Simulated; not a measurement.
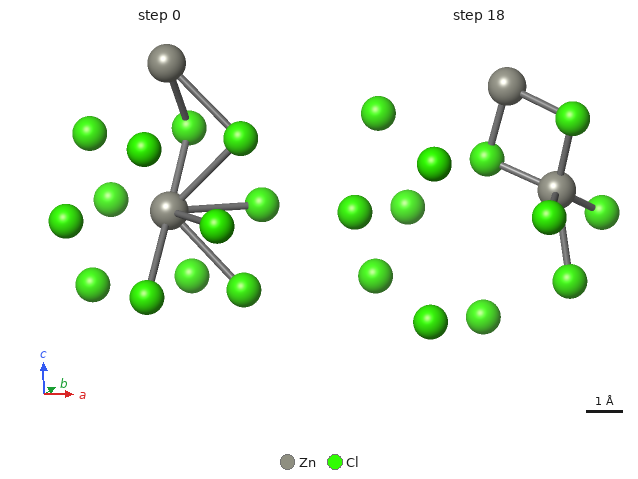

The structure of a crystal of ZnCl₃ (built on the Cu3Au (L1_2)_221 type) (coarse preliminary run) before (left) and after (right) a relaxation, at one scale.

A ball-and-stick model of the atoms within 4.2 Å of the atom that moves most (axes of the cell of the calculation), seen slightly off an axis.

All numbers below come from DFT PBE, scalar-relativistic, plane waves, PAW.

Input file:
```yaml
crystal:
  lattice:
    - [4.4031258034, -0.0182905597, 0.0228986927]
    - [-0.0182905597, 4.3541803898, -0.0993772182]
    - [0.0457973854, -0.1987544364, 8.4931956631]
  atoms:
    - { symbol: Zn, position: [0.0083044604, 0.0183592072, 0.0034560514] }
    - { symbol: Zn, position: [0.0086917444, 0.0039890377, 0.4969130315] }
    - { symbol: Cl, position: [0.0082917031, 0.4821739295, 0.2465500281] }
    - { symbol: Cl, position: [1.0079850433, 0.5014815705, 0.7513533297] }
    - { symbol: Cl, position: [0.4930161833, 0.0035025074, 0.253774632] }
    - { symbol: Cl, position: [0.5011870285, -0.0001089233, 0.7488934955] }
    - { symbol: Cl, position: [0.4928559746, 0.4928476092, 0.5019223879] }
    - { symbol: Cl, position: [0.4796678624, 0.4977550618, -0.0028629562] }
basis:
  ecutwfc: 420
kpoints:
  mp_grid: { grid: [6, 6, 4] }
hamiltonian:
  xc: pbe
scf:
  occupations: { method: gaussian, width: 0.1 }
output:
  forces: true
  stress: true
  eigenvalues: true
relax:
  adjacent_minimum: "off"
  f_tol: 0.015
  max_steps: 120
  cell: { stress_tol: 0.15 }
```

Launched with:
```bash
dft run input.yaml --threads 1 --pin off --max-ram 2560MiB --backend cpu --events-out ev --progress --plain --runs-dir out
```

Describe what moved and what it gained.

The run was cut off at its time limit before the relaxation converged, so the last structure is only a point on the way. The largest move relative to the cell is that of Zn1, 2.00 Å roughly along [3 1 1]. Largest moves by element: Zn 2.00 Å, Cl 1.57 Å. The volume changes by +37.6 %, with a 4.403 → 5.633 Å (+27.9 %), b 4.355 → 4.782 Å (+9.8 %), c 8.496 → 8.644 Å (+1.7 %), α 92.6° → 105.7°, β 89.4° → 89.0°, γ 90.5° → 88.2°. Near-neighbour distances that change, for instance: Zn1–Cl4 3.035 → 5.573 Å, Zn2–Cl4 2.989 → 2.114 Å, Zn2–Cl3 3.045 → 2.285 Å, Zn1–Cl5 3.032 → 2.317 Å. The space group stays P1 (No. 1). Over 18 geometry steps the energy falls by 877 meV per atom. The largest force component goes from 0.3 to 0.094 eV/Å. The pressure goes from 0.92 to 0.01 GPa.

Limits of the set-up: layers or molecules are held without a dispersion correction, so their spacing is unreliable.

Run time: the PBE cell relaxation behind this (8 atoms in its input) was stopped at its time limit after 27 min of wall time on one thread of Arm Neoverse V1, with a peak memory of 0.75 GiB. The host was shared, so the time is rough. The program was a development build.
